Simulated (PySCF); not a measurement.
**C₄H₁₃AlBN (SMILES CCB[NH][Al]([CH3])[CH3]): density, localisation and related maps**

The calculation's input:

```
{"job": {"kind": "nmr", "xc": "PBE0", "basis": "pcSseg-1", "solvent": "water", "pop": false}, "charge": 0, "multiplicity": 1}
C      2.147758    -0.300211     1.174841
C      2.432847    -0.602446    -0.294286
B      1.165924    -0.960618    -1.186150
N     -0.169681    -0.953331    -0.644247
Al    -1.425350     0.258646    -0.218984
C     -1.095566     2.175857    -0.648432
C     -3.060709    -0.494873     0.636470
H      3.038581     0.055371     1.690166
H      1.372705     0.464054     1.252452
H      1.789811    -1.191331     1.686880
H      3.171920    -1.406042    -0.363447
H      2.917001     0.269022    -0.746341
H      1.345519    -1.206568    -2.327765
H     -0.391709    -1.853013    -0.232654
H     -1.998685     2.714396    -0.951160
H     -0.373616     2.258239    -1.467847
H     -0.673962     2.731383     0.195378
H     -3.529191    -1.271965     0.024110
H     -2.843592    -0.957370     1.604451
H     -3.820007     0.270799     0.816565
```

Launched as:

```sh
OMP_NUM_THREADS=1 python ens_run.py task.json out
```

Geometry: GFN2-xTB.

All numbers below come from PBE0/pcSseg-1, SCF density, in a water solvent model, non-relativistic (PySCF).

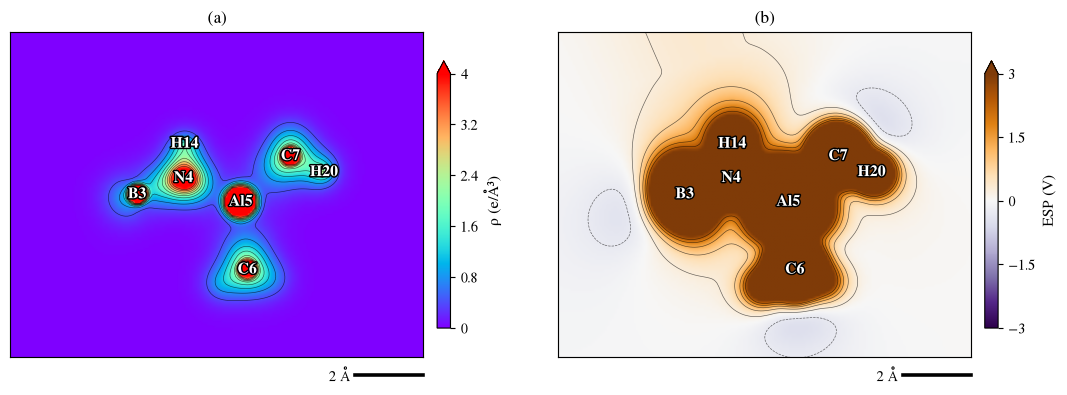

Figure 1. (a) electron density; (b) electrostatic potential on the plane of atoms C6, Al5 and C7.

Q: What does the map show?

A: The section cuts through B, N, Al, C and H sites.
B–N (1.44 Å): the density is about 1.8 e/Å³ at the midpoint.
Al–N (1.80 Å): ρ is about 0.78 e/Å³ halfway.
C–Al (1.99 Å): ρ at the midpoint is about 0.68 e/Å³.
N–H (1.01 Å): ρ at the midpoint is about 2.7 e/Å³.
C–H (1.09 Å): ρ is about 1.9 e/Å³ halfway.
In this plane, outside the dense part of the molecule, the potential is most negative (−0.5 V) near C6.

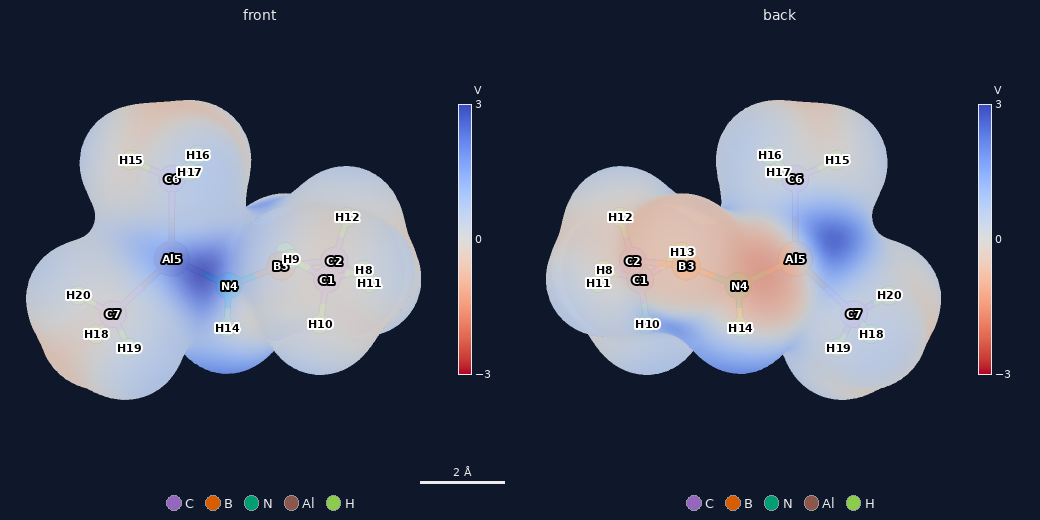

Figure 2. The electrostatic potential painted on the density surface at 0.002 e/bohr³, seen from the front and from behind; the colour scale runs from red (negative) to blue (positive).

Q: Where is the surface potential most negative and most positive?

A: The most negative region (about −1.1 V) lies over N4, the most positive (about +2.5 V) over Al5. N4 is a likely acceptor of a hydrogen bond.

Q: What dipole moment does the calculation give?

A: Its dipole moment is 1.14 D.

Timing: the PBE0/pcSseg-1 NMR shielding run behind this (20 atoms in its input) took 31 s (wall time) on one thread of Arm Neoverse V2, with a peak memory of 1 GiB. The host was shared, so the time is rough.
